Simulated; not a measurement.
# Si4W: the cost of one run

Program: an electronic-structure code. Level of theory: DFT PBE, scalar-relativistic, plane waves, PAW, unless a step names another level. These are calculated values, not measurements.

## 1. The starting structure

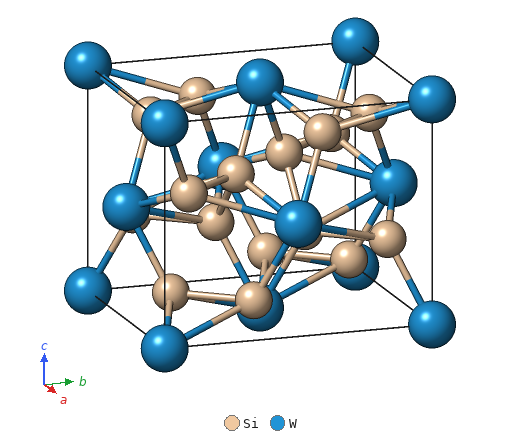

Start, viewed slightly off an axis; silicon light orange, tungsten blue. Atoms on the faces are drawn again on the opposite ones. The cell drawn here is the conventional one.

As a file:

```
Si W
1.0
     3.15218   -3.78309    0.00000
     3.15218    3.78309    0.00000
     0.00000    0.00000    6.23782
Si W
8 2
Direct
  0.50393 0.76126 0.14056
  0.49607 0.23874 0.14056
  0.23874 0.49607 0.85944
  0.76126 0.50393 0.85944
  0.00393 0.26126 0.35944
  0.73874 0.99607 0.64056
  0.99607 0.73874 0.35944
  0.26126 0.00393 0.64056
  0.00000 0.00000 0.00000
  0.50000 0.50000 0.50000
```

It came out lowest among 22 distinct ends of the trial cells. At a tolerance of 0.05 Å it has space group Ccce (No. 68).

## 2. Relaxing to 0.001 eV/Å, on the response runs' mesh and smearing

File input.yaml:

```yaml
crystal:
  lattice:
    - [3.1521763663, -3.7830886145, 0.0]
    - [3.1521763663, 3.7830886145, 0.0]
    - [0.0, 0.0, 6.237816009]
  atoms:
    - { symbol: Si, position: [0.5039344462, 0.7612566387, 0.1405589151] }
    - { symbol: Si, position: [0.4960655538, 0.2387433613, 0.1405589151] }
    - { symbol: Si, position: [0.2387433613, 0.4960655538, 0.8594410849] }
    - { symbol: Si, position: [0.7612566387, 0.5039344462, 0.8594410849] }
    - { symbol: Si, position: [0.0039344462, 0.2612566387, 0.3594410849] }
    - { symbol: Si, position: [0.7387433613, 0.9960655538, 0.6405589151] }
    - { symbol: Si, position: [0.9960655538, 0.7387433613, 0.3594410849] }
    - { symbol: Si, position: [0.2612566387, 0.0039344462, 0.6405589151] }
    - { symbol: W, position: [0.0, 0.0, 0.0] }
    - { symbol: W, position: [0.5, 0.5, 0.5] }
basis:
  ecutwfc: 420
kpoints:
  mp_grid: { grid: [6, 6, 6] }
hamiltonian:
  xc: pbe
scf:
  occupations: { method: gaussian, width: 0.1 }
output:
  forces: true
  stress: true
  eigenvalues: true
relax:
  adjacent_minimum: "off"
  f_tol: 0.001
  max_steps: 60
  cell: { stress_tol: 0.01 }
```

Launch:

```bash
$ dft run input.yaml --threads 3 --pin off --max-ram 7680MiB --backend cpu --events-out ev --progress --plain --runs-dir out
```

**Question.** How long does this run take on 3 threads of Arm Neoverse V2, shared host, and how much memory does it need?

About 29 s, with a peak of 0.61 GiB.
